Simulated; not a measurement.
## Si$_{3}$NH$_{11}$O$_{3}$: geometry relaxation (part 1 of 2)

- system: Si$_{3}$NH$_{11}$O$_{3}$
- method: RKS PBE/def2-SVP

The input holds or restrains some coordinates. It belongs to a series of runs on one base structure; here: pulled along the bonds that form and break, towards end A. Figures and captions count atoms from 1; the log counts them from 0 in places.

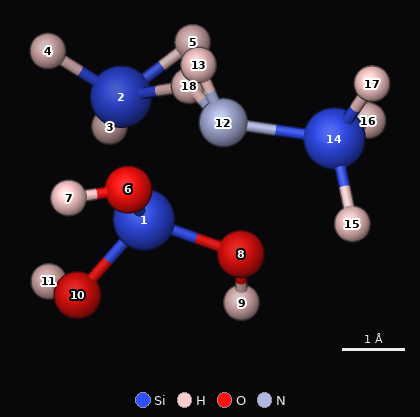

The starting structure (ball-and-stick view, seen at a tilt; atoms are numbered from 1 in the order of the input).

Summary

| quantity | value |
| --- | --- |
| outcome | converged under the restraints of the input |
| total energy | −31412.5339 eV |
| mean-field energy | −31412.5339 eV |
| largest force (length of the vector) at the end, held atoms and coordinates included | 1.135 eV/Å |
| hardware | 4 threads of Arm Neoverse V1, 24 GiB of memory available, shared host |
| wall time | 49 s (CPU time 3.1 min) |
| peak memory | 0.24 GiB |

The input
```yaml
crystal:
  periodic: [false, false, false]
  atoms:
    - { symbol: Si, position_ang: [0.0, 0.0, 0.0] }
    - { symbol: Si, position_ang: [0.0, 0.0, 2.57] }
    - { symbol: H, position_ang: [-1.3148, -0.4067, 3.0574] }
    - { symbol: H, position_ang: [1.0096, -0.9353, 3.0574] }
    - { symbol: H, position_ang: [0.3052, 1.342, 3.0574] }
    - { symbol: O, position_ang: [1.5842, 0.0, -0.5594] }
    - { symbol: H, position_ang: [1.9006, -0.9521, -0.6761] }
    - { symbol: O, position_ang: [-0.7913, 1.3709, -0.5594] }
    - { symbol: H, position_ang: [-1.7491, 1.1401, -0.7818] }
    - { symbol: O, position_ang: [-0.7913, -1.3709, -0.5594] }
    - { symbol: H, position_ang: [-1.2459, -1.8365, 0.2129] }
    - { symbol: "N", position_ang: [1.1118, 1.6767, 0.6685] }
    - { symbol: H, position_ang: [1.9684, 1.5363, 1.2769] }
    - { symbol: Si, position_ang: [0.5956, 3.3573, 0.1977] }
    - { symbol: H, position_ang: [0.0045, 3.3296, -1.137] }
    - { symbol: H, position_ang: [-0.3897, 3.8507, 1.1555] }
    - { symbol: H, position_ang: [1.7573, 4.2416, 0.1965] }
    - { symbol: H, position_ang: [0.7988, 1.2046, 1.8208] }
basis:
  gaussian: { orbitals: def2-SVP }
hamiltonian:
  xc: pbe
relax:
  f_tol: 0.15
  max_steps: 25
  restrain:
    - { distance: [0, 11], at: 3.02, k: 30.0 }
    - { distance: [17, 1], at: 2.66, k: 30.0 }
    - { distance: [0, 1], at: 2.22, k: 30.0 }
    - { distance: [17, 11], at: 1.06, k: 30.0 }
```

Run as:
```bash
dft run input.yaml --threads 4 --pin off --max-ram 5120MiB --backend cpu --events-out ev --progress --plain --runs-dir out
```

Output
```
The last accepted step is kept in [file] (removed where the run ends without a failure and the disk answers)
Engine: dft, aarch64-unknown-linux-gnu
Functional definition: PBE
  parameter kappa = 0.804
  parameter beta = 0.06672455060314922
  exchange = pbe_x(kappa = kappa, mu = beta*pi^2/3)
  correlation = pbe_c(beta = beta)
1827 factors; their error is unknown
mean field evaluation 1: about -31387.8697 eV, gradient 1.0e2 eV
mean field evaluation 2: about -31188.3880 eV, gradient 2.9e2 eV
mean field evaluation 4: about -31405.8024 eV, gradient 3.5e1 eV
mean field evaluation 8: about -31408.2886 eV, gradient 6.4e-1 eV
mean field evaluation 16: about -31408.1740 eV, gradient 2.6e-3 eV
mean field -31408.17398372 eV, -1154.2291046768 hartree, gradient 3.8e-5 eV, S^2 0.000000; 0 other end points of the search recorded, 0 dependent functions left out
the calculation of the forces begins
reference -31408.17403086 eV, -1154.2291064092 hartree; 42, 42 occupied and 123, 123 virtual orbitals, 1827 factors
relax step   1: F+E_penalty+E_count = -31408.17398372 eV  Δ(F+E_penalty+E_count) = +0.000e0 eV  max|allowed force component| = 5.065e0 eV/Å  E_restraint = 30.71544715 eV  max|allowed force component, restraints' pulls added| = 2.880e1 eV/Å  Δτ_max = 0.0000 Å  (33 SCF iters, accepted)
  distance Si 0 - N 11 = 2.1200 Å
  distance H 17 - Si 1 = 1.6280 Å
  distance Si 0 - Si 1 = 2.5700 Å
  distance H 17 - N 11 = 1.2840 Å
these checks for a lower state are left out or cut short: starts, cluster_reference, orbital_swaps, neighbouring_geometries, increment
1827 factors; their error is unknown
mean field -31409.43266460 eV, -1154.2753603459 hartree, gradient 1.2e-5 eV, S^2 0.000000; 0 other end points of the search recorded, 0 dependent functions left out
[... from here on the field's lines of each further geometry are left out, up to the last ...]
relax step   2: F+E_penalty+E_count = -31409.43266460 eV  Δ(F+E_penalty+E_count) = -1.259e0 eV  max|allowed force component| = 3.455e0 eV/Å  E_restraint = 16.07573542 eV  max|allowed force component, restraints' pulls added| = 1.944e1 eV/Å  Δτ_max = 0.1948 Å  (36 SCF iters, accepted)
relax step   3: F+E_penalty+E_count = -31409.52148178 eV  Δ(F+E_penalty+E_count) = -8.882e-2 eV  max|allowed force component| = 4.920e0 eV/Å  E_restraint = 6.30176902 eV  max|allowed force component, restraints' pulls added| = 1.021e1 eV/Å  Δτ_max = 0.1946 Å  (36 SCF iters, accepted)
relax step   4: F+E_penalty+E_count = -31409.92094171 eV  Δ(F+E_penalty+E_count) = -3.995e-1 eV  max|allowed force component| = 4.705e0 eV/Å  E_restraint = 1.35670754 eV  max|allowed force component, restraints' pulls added| = 4.442e0 eV/Å  Δτ_max = 0.1947 Å  (30 SCF iters, accepted)
relax step   5: F+E_penalty+E_count = -31410.91412537 eV  Δ(F+E_penalty+E_count) = -9.932e-1 eV  max|allowed force component| = 2.780e0 eV/Å  E_restraint = 0.16697898 eV  max|allowed force component, restraints' pulls added| = 1.830e0 eV/Å  Δτ_max = 0.1947 Å  (29 SCF iters, accepted)
relax step   6: F+E_penalty+E_count = -31411.77727817 eV  Δ(F+E_penalty+E_count) = -8.632e-1 eV  max|allowed force component| = 1.673e0 eV/Å  E_restraint = 0.04714475 eV  max|allowed force component, restraints' pulls added| = 8.387e-1 eV/Å  Δτ_max = 0.1949 Å  (30 SCF iters, accepted)
relax step   7: F+E_penalty+E_count = -31412.07832072 eV  Δ(F+E_penalty+E_count) = -3.010e-1 eV  max|allowed force component| = 1.354e0 eV/Å  E_restraint = 0.03567833 eV  max|allowed force component, restraints' pulls added| = 7.636e-1 eV/Å  Δτ_max = 0.2000 Å  (28 SCF iters, accepted)
relax step   8: F+E_penalty+E_count = -31412.23747667 eV  Δ(F+E_penalty+E_count) = -1.592e-1 eV  max|allowed force component| = 1.474e0 eV/Å  E_restraint = 0.02884021 eV  max|allowed force component, restraints' pulls added| = 1.549e0 eV/Å  Δτ_max = 0.1930 Å  (29 SCF iters, accepted)
relax step   9: F+E_penalty+E_count = -31412.33433231 eV  Δ(F+E_penalty+E_count) = -9.686e-2 eV  max|allowed force component| = 1.206e0 eV/Å  E_restraint = 0.02512400 eV  max|allowed force component, restraints' pulls added| = 3.969e-1 eV/Å  Δτ_max = 0.2000 Å  (28 SCF iters, accepted)
relax step  10: F+E_penalty+E_count = -31412.38061666 eV  Δ(F+E_penalty+E_count) = -4.628e-2 eV  max|allowed force component| = 1.192e0 eV/Å  E_restraint = 0.02716495 eV  max|allowed force component, restraints' pulls added| = 2.493e-1 eV/Å  Δτ_max = 0.2000 Å  (28 SCF iters, accepted)
relax step  11: F+E_penalty+E_count = -31412.41907818 eV  Δ(F+E_penalty+E_count) = -3.846e-2 eV  max|allowed force component| = 1.344e0 eV/Å  E_restraint = 0.02791224 eV  max|allowed force component, restraints' pulls added| = 3.419e-1 eV/Å  Δτ_max = 0.1985 Å  (28 SCF iters, accepted)
relax step  12: F+E_penalty+E_count = -31412.45076498 eV  Δ(F+E_penalty+E_count) = -3.169e-2 eV  max|allowed force component| = 1.233e0 eV/Å  E_restraint = 0.02765057 eV  max|allowed force component, restraints' pulls added| = 3.422e-1 eV/Å  Δτ_max = 0.1994 Å  (28 SCF iters, accepted)
relax step  13: F+E_penalty+E_count = -31412.50012508 eV  Δ(F+E_penalty+E_count) = -4.936e-2 eV  max|allowed force component| = 1.132e0 eV/Å  E_restraint = 0.02698839 eV  max|allowed force component, restraints' pulls added| = 1.873e-1 eV/Å  Δτ_max = 0.1999 Å  (29 SCF iters, accepted)
relax step  14: F+E_penalty+E_count = -31412.52270845 eV  Δ(F+E_penalty+E_count) = -2.258e-2 eV  max|allowed force component| = 1.138e0 eV/Å  E_restraint = 0.02724338 eV  max|allowed force component, restraints' pulls added| = 2.541e-1 eV/Å  Δτ_max = 0.2000 Å  (35 SCF iters, accepted)
relax step  15: F+E_penalty+E_count = -31412.50298057 eV  Δ(F+E_penalty+E_count) = +1.973e-2 eV  max|allowed force component| = 1.094e0 eV/Å  E_restraint = 0.02738398 eV  max|allowed force component, restraints' pulls added| = 5.785e-1 eV/Å  Δτ_max = 0.1440 Å  (29 SCF iters, rejected (line search))
relax step  16: F+E_penalty+E_count = -31412.52872747 eV  Δ(F+E_penalty+E_count) = -6.019e-3 eV  max|allowed force component| = 1.109e0 eV/Å  E_restraint = 0.02765876 eV  max|allowed force component, restraints' pulls added| = 2.116e-1 eV/Å  Δτ_max = 0.0704 Å  (30 SCF iters, accepted)
the calculation of the forces begins
reference -31412.53392269 eV, -1154.3893294785 hartree; 42, 42 occupied and 123, 123 virtual orbitals, 1827 factors
relax step  17: F+E_penalty+E_count = -31412.53387471 eV  Δ(F+E_penalty+E_count) = -5.147e-3 eV  max|allowed force component| = 1.125e0 eV/Å  E_restraint = 0.02811173 eV  max|allowed force component, restraints' pulls added| = 4.115e-2 eV/Å  Δτ_max = 0.1000 Å  (30 SCF iters, accepted)
```

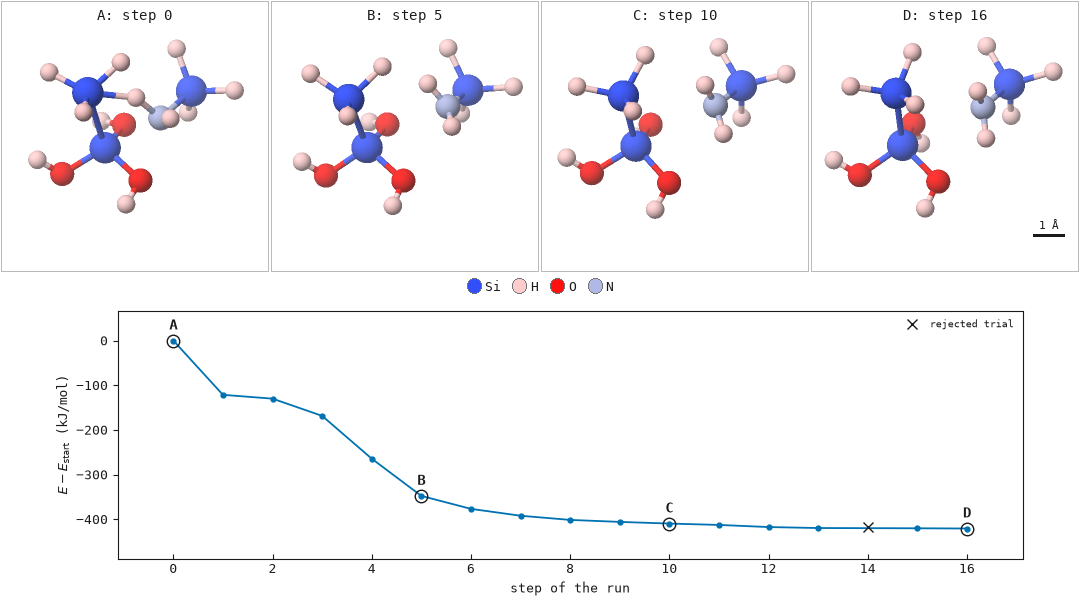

Frames of the restrained relaxation (ball-and-stick view, seen at a tilt) above the curves, on which the letters mark them (the first geometry is step 0 here and step 1 in the log).

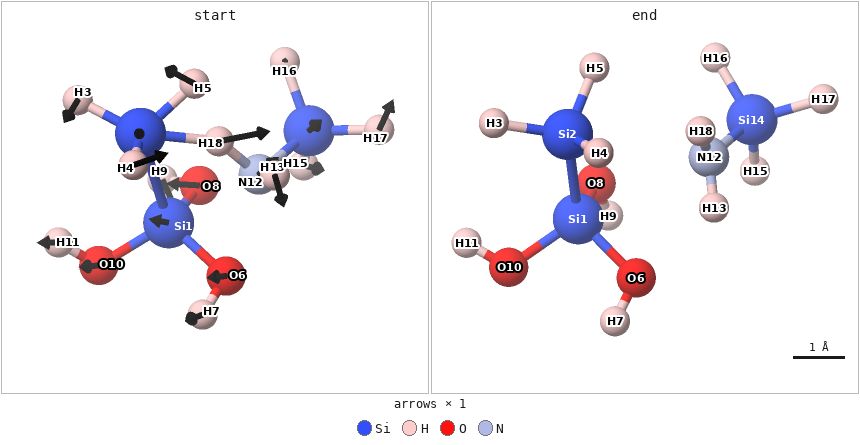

Before (left) and after (right) the restrained relaxation, at one scale (ball-and-stick view, seen at a tilt). The black arrows give the displacements, at true length. The atom that moves furthest after the best rigid fit is H18 (1.16 Å). Largest moves by element: H 1.16 Å, O 0.67 Å, N 0.65 Å, Si 0.44 Å. Among the contacts that change: Si2–H18 1.628 → 2.669 Å, Si1–Si2 2.570 → 2.257 Å, N12–H18 1.284 → 1.039 Å, N12–Si14 1.820 → 1.755 Å. Bonds break: Si2–H18 (1.63 → 2.67 Å). Among the angles that change: H13–N12–H18 68.5° → 111.6°, O6–Si1–O10 109.5° → 100.0°, Si2–Si1–O6 109.4° → 115.8°. Over 16 geometry steps the energy falls by 420.7 kJ/mol. The largest force component goes from 5.1 to 1.1 eV/Å. The line search rejected the trial step at point 14 (counted from 0) and went back. (Atoms are counted from 1 in the order of the input.)

```
  distance Si 0 - N 11 = 3.0188 Å
  distance H 17 - Si 1 = 2.6692 Å
  distance Si 0 - Si 1 = 2.2565 Å
  distance H 17 - N 11 = 1.0387 Å
1827 factors; their error is unknown
mean field -31412.53387471 eV, -1154.3893277155 hartree, gradient 7.9e-6 eV, S^2 0.000000; 1 other end points of the search recorded, 0 dependent functions left out
the calculation of the forces begins
reference -31412.53392269 eV, -1154.3893294785 hartree; 42, 42 occupied and 123, 123 virtual orbitals, 1827 factors
Total energy: -31412.53392269 eV, -1154.3893294785 hartree
Atom 0 at    -0.261380    -0.275659     0.187672 Å, force    -0.050339    -0.157888    -1.093524 eV/Å
Atom 1 at    -0.166059     0.041821     2.419713 Å, force    -0.154196    -0.020941     1.124627 eV/Å
Atom 2 at    -1.002045    -1.013254     3.123255 Å, force     0.000479     0.007183    -0.006650 eV/Å
Atom 3 at     1.234270    -0.173654     2.938047 Å, force     0.011336    -0.000340    -0.010280 eV/Å
Atom 4 at    -0.683871     1.368267     2.902496 Å, force    -0.002325     0.000137    -0.008236 eV/Å
Atom 5 at     1.223076    -0.247753    -0.623245 Å, force     0.018459     0.012628    -0.008698 eV/Å
Atom 6 at     1.414624    -1.115851    -1.023454 Å, force    -0.006830    -0.006776     0.003671 eV/Å
Atom 7 at    -1.282818     0.907516    -0.425997 Å, force     0.009540     0.000592    -0.032097 eV/Å
Atom 8 at    -1.299558     0.946954    -1.401039 Å, force     0.002400     0.013643     0.041146 eV/Å
Atom 9 at    -0.787356    -1.832527    -0.216904 Å, force     0.003637     0.001243     0.024678 eV/Å
Atom 10 at    -1.573410    -2.141658     0.266043 Å, force     0.011916     0.005427    -0.002690 eV/Å
Atom 11 at     1.453092     2.049145     1.064474 Å, force     0.098851    -0.096335     0.612749 eV/Å
Atom 12 at     2.050448     1.475516     0.458541 Å, force     0.012129    -0.017754     0.019697 eV/Å
Atom 13 at     0.830573     3.574434     0.460394 Å, force    -0.022461     0.016880    -0.001973 eV/Å
Atom 14 at     0.595291     3.398963    -1.011720 Å, force    -0.003140    -0.003045     0.001743 eV/Å
Atom 15 at    -0.447716     3.909561     1.177474 Å, force     0.014218    -0.006991     0.000372 eV/Å
Atom 16 at     1.763068     4.752734     0.635049 Å, force     0.001333    -0.005935     0.008367 eV/Å
Atom 17 at     1.693672     1.923744     2.067101 Å, force     0.054991     0.258269    -0.672900 eV/Å
Dipole moment:     0.074942    -0.254979    -0.187805 e Å
```

Trajectory as extended XYZ (Å, eV, eV/Å), 17 frames, from step=1 to step=17
```
18
Properties=species:S:1:pos:R:3:forces:R:3 step=1 energy=-31408.17398
Si    0.0000    0.0000    0.0000    1.7831   1.2375   1.9070
Si    0.0000    0.0000    2.5700   -1.7929  -2.9006  -1.1396
H    -1.3148   -0.4067    3.0574   -0.7882  -0.1506   0.6843
H     1.0096   -0.9353    3.0574    0.6460  -0.4174   0.4957
H     0.3052    1.3420    3.0574    0.0466   0.7540   1.0133
O     1.5842    0.0000   -0.5594    1.0339  -4.2383  -1.4436
H     1.9006   -0.9521   -0.6761   -0.3268   0.9576  -0.4565
O    -0.7913    1.3709   -0.5594   -3.3555  -1.2456  -0.7580
H    -1.7491    1.1401   -0.7818    1.2389   0.4707   0.0408
O    -0.7913   -1.3709   -0.5594   -0.9374  -0.9334   1.0404
H    -1.2459   -1.8365    0.2129    0.6695   0.6466  -1.2462
N     1.1118    1.6767    0.6685    0.7316   1.4841   5.0651
H     1.9684    1.5363    1.2769    0.8442   0.6806  -2.1541
Si    0.5956    3.3573    0.1977    0.2227  -1.1861   0.3335
H     0.0045    3.3296   -1.1370    0.0901   0.4298  -0.6187
H    -0.3897    3.8507    1.1555   -0.6291   0.4424   0.5844
H     1.7573    4.2416    0.1965    0.7511   0.5504   0.1399
H     0.7988    1.2046    1.8208   -0.2280   3.4182  -3.4878
18
Properties=species:S:1:pos:R:3:forces:R:3 step=2 energy=-31409.43267
Si   -0.0430   -0.0748    0.0361    2.6370   2.9276   1.1176
Si   -0.0761   -0.1155    2.5562    0.9867   0.8146  -1.6910
H    -1.3379   -0.4154    3.0699   -2.0535  -0.6662   1.1626
H     1.0146   -0.9430    3.0627    0.5010  -0.6473   0.4200
H     0.2987    1.3237    3.0572   -0.3926  -0.8280   0.1352
O     1.5682   -0.0287   -0.5590   -0.2995  -2.6249  -0.4942
H     1.9008   -0.9536   -0.6820   -0.2048   0.3256  -0.3511
O    -0.8039    1.3436   -0.5538   -1.7397  -1.5169  -0.0468
H    -1.7472    1.1419   -0.7838    0.5840   0.2505  -0.0329
O    -0.8073   -1.3944   -0.5615   -1.1215  -1.5041   0.2660
H    -1.2462   -1.8386    0.2071    0.1746   0.0522  -0.7454
N     1.1865    1.7941    0.7349   -0.8949  -0.5524   3.4555
H     2.0014    1.5482    1.2738    3.0124   0.8216  -1.4304
Si    0.5953    3.3693    0.1985    0.3236  -0.5285   0.2927
H     0.0059    3.3329   -1.1419    0.0889   0.3160  -0.5428
H    -0.3951    3.8550    1.1604   -0.5992   0.4130   0.4739
H     1.7635    4.2476    0.1976    0.6361   0.6910   0.0365
H     0.8757    1.3562    1.7257   -1.6387   2.2561  -2.0252
18
Properties=species:S:1:pos:R:3:forces:R:3 step=3 energy=-31409.52148
Si   -0.0947   -0.1635    0.0792    3.6319   4.9202   0.0634
Si   -0.1374   -0.2286    2.5141    2.4380   2.5037  -1.1859
H    -1.3731   -0.4283    3.0882   -2.4667  -0.7819   1.3190
H     1.0190   -0.9538    3.0665    0.2221  -0.7049   0.2592
H     0.2888    1.2963    3.0492   -0.6844  -1.6449  -0.3715
O     1.5452   -0.0519   -0.5534   -1.4156  -1.5398   0.3355
H     1.8989   -0.9534   -0.6854   -0.0305  -0.1637  -0.2740
O    -0.8110    1.3136   -0.5443   -0.5454  -1.9484   0.6436
H    -1.7445    1.1439   -0.7849    0.0439   0.1110  -0.1089
O    -0.8282   -1.4265   -0.5671   -1.4266  -2.2739  -0.6940
H    -1.2513   -1.8477    0.2011   -0.3776  -0.6200  -0.2221
N     1.2660    1.9199    0.7981   -0.4781  -0.8075   0.9028
H     2.0651    1.5649    1.2598    3.7731   0.5260  -1.3253
Si    0.5996    3.3784    0.1998    0.3247   0.4109  -0.1177
H     0.0078    3.3355   -1.1478    0.0825   0.2448  -0.4404
H    -0.4021    3.8599    1.1648   -0.5014   0.3032   0.3418
H     1.7707    4.2591    0.1966    0.4732   0.8851  -0.1012
H     0.9353    1.5306    1.6633   -3.0631   0.5801   0.9758
18
Properties=species:S:1:pos:R:3:forces:R:3 step=4 energy=-31409.92094
Si   -0.1254   -0.2277    0.1184    3.2311   4.7046  -1.4116
Si   -0.1772   -0.3318    2.4520    2.0601   2.8266   0.4272
H    -1.4257   -0.4514    3.1171   -1.4958  -0.6506   0.7734
H     1.0170   -0.9803    3.0685   -0.0758  -0.6509   0.0482
H     0.2584    1.2244    3.0256   -0.7217  -1.7805  -0.6257
O     1.5067   -0.0833   -0.5362   -1.5767  -1.0163   0.7059
H     1.8914   -0.9653   -0.6895   -0.0236  -0.2304  -0.1583
O    -0.8167    1.2652   -0.5167   -0.0966  -1.8469   0.9099
H    -1.7463    1.1374   -0.7851   -0.0352   0.0037  -0.0632
O    -0.8601   -1.4781   -0.5755   -1.0485  -1.7677  -0.7013
H    -1.2757   -1.8849    0.1966   -0.6295  -0.9150   0.0031
N     1.3669    2.0658    0.8448    0.4314  -2.0802   1.6910
H     2.1837    1.5970    1.2149    1.9630   0.6919  -1.6831
Si    0.6175    3.4208    0.1858    0.1794   0.9462  -0.3597
H     0.0123    3.3443   -1.1625    0.0562   0.1838  -0.3633
H    -0.4113    3.8687    1.1668   -0.2522   0.1660   0.1026
H     1.7864    4.3044    0.1860    0.3188   1.1886  -0.3026
H     0.9522    1.7231    1.6869   -2.2846   0.2271   1.0074
```
